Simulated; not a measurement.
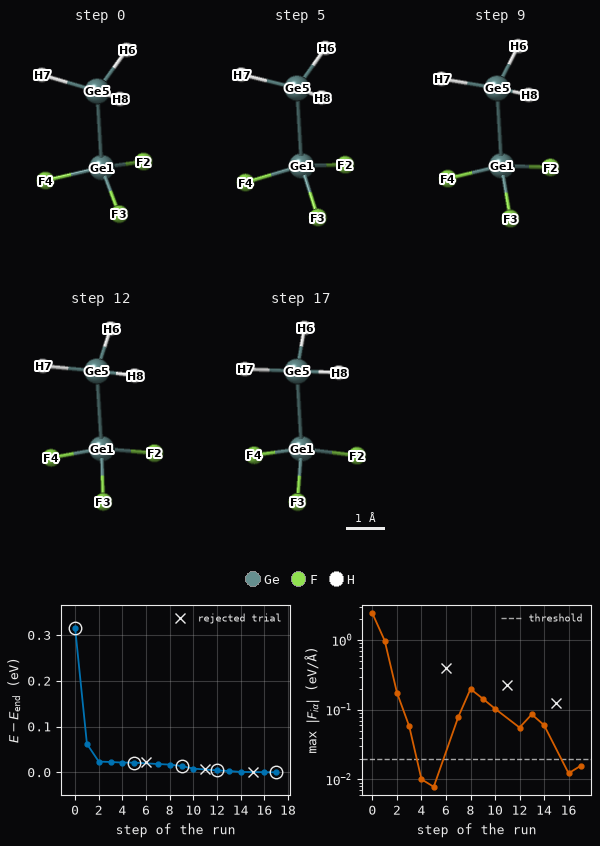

Frames of a relaxation of Ge₂H₃F₃, marked on the history of the run. A ball-and-stick model, seen from a free direction.

The run prepares the start of a later molecular dynamics calculation, from a guessed geometry.

Level of theory: RKS PBE/def2-SVP.

Input
```yaml
crystal:
  periodic: [false, false, false]
  atoms:
    - { symbol: Ge, position_ang: [0.0, 0.0, 0.0] }
    - { symbol: F, position_ang: [0.0, 0.0, 1.68] }
    - { symbol: F, position_ang: [1.5842, 0.0, -0.5594] }
    - { symbol: F, position_ang: [-0.7913, 1.3709, -0.5594] }
    - { symbol: Ge, position_ang: [-1.1304, -1.9584, -0.7992] }
    - { symbol: H, position_ang: [-1.8281, -2.673, 0.3861] }
    - { symbol: H, position_ang: [-2.1918, -1.5497, -1.8522] }
    - { symbol: H, position_ang: [-0.1029, -2.92, -1.4487] }
basis:
  gaussian: { orbitals: def2-SVP }
hamiltonian:
  xc: pbe
relax:
  f_tol: 0.02
  max_steps: 40
```

Run as
```bash
dft run input.yaml --threads 4 --pin off --max-ram 5120MiB --backend cpu --events-out ev --progress --plain --runs-dir out
```

Question: Describe the path.

Answer: The largest moves after the best rigid fit, 0.65 Å, are those of H6, H7 and H8. By element the largest moves are H 0.65 Å, F 0.60 Å, Ge 0.09 Å. Some distances before and after: Ge1–F2 1.680 → 1.746 Å, Ge1–Ge5 2.398 → 2.433 Å, Ge5–H6 1.550 → 1.545 Å. Among the angles between lasting bonds that change: F2–Ge1–F3 109.4° → 105.1°, F2–Ge1–Ge5 109.5° → 113.5°, Ge1–Ge5–H8 109.5° → 107.4°. Among other motions, groups turn about Ge1–Ge5 by about 45°. The energy falls by 0.316 eV in 14 accepted moves (17 points after the start). The largest force component goes from 2.4 to 0.016 eV/Å. The line search rejected the trial steps at points 6, 11, 15 of the run, counted from 0. The forces were under the threshold at step 4 (counted from 0), but the run went on from there. From step 0 to 5: F atoms move most (0.10 Å), energy −0.295 eV. From step 5 to 9: H atoms move most (0.22 Å), energy −0.007 eV. From step 9 to 12: H atoms move most (0.21 Å), energy −0.010 eV. From step 12 to 17: H atoms move most (0.17 Å), energy −0.004 eV.

| step | E − E(0), eV | largest force component, eV/Å | note |
| --- | --- | --- | --- |
| 0 | 0.0000 | 2.4098 |  |
| 1 | -0.2538 | 0.9799 |  |
| 2 | -0.2924 | 0.1759 |  |
| 3 | -0.2933 | 0.0580 |  |
| 4 | -0.2945 | 0.0101 |  |
| 5 | -0.2947 | 0.0079 |  |
| 6 | -0.2929 | 0.3938 | rejected |
| 7 | -0.2977 | 0.0787 |  |
| 8 | -0.2990 | 0.1988 |  |
| 9 | -0.3021 | 0.1444 |  |
| 10 | -0.3077 | 0.1036 |  |
| 11 | -0.3076 | 0.2240 | rejected |
| 12 | -0.3116 | 0.0556 |  |
| 13 | -0.3130 | 0.0860 |  |
| 14 | -0.3149 | 0.0602 |  |
| 15 | -0.3148 | 0.1252 | rejected |
| 16 | -0.3155 | 0.0123 |  |
| 17 | -0.3159 | 0.0158 |  |

Cost: the PBE/def2-SVP relaxation behind this (8 atoms in its input) took 23 s of wall time on 4 threads of Arm Neoverse V2, with a peak memory of 0.19 GiB. The host was shared, and the program was a development build.
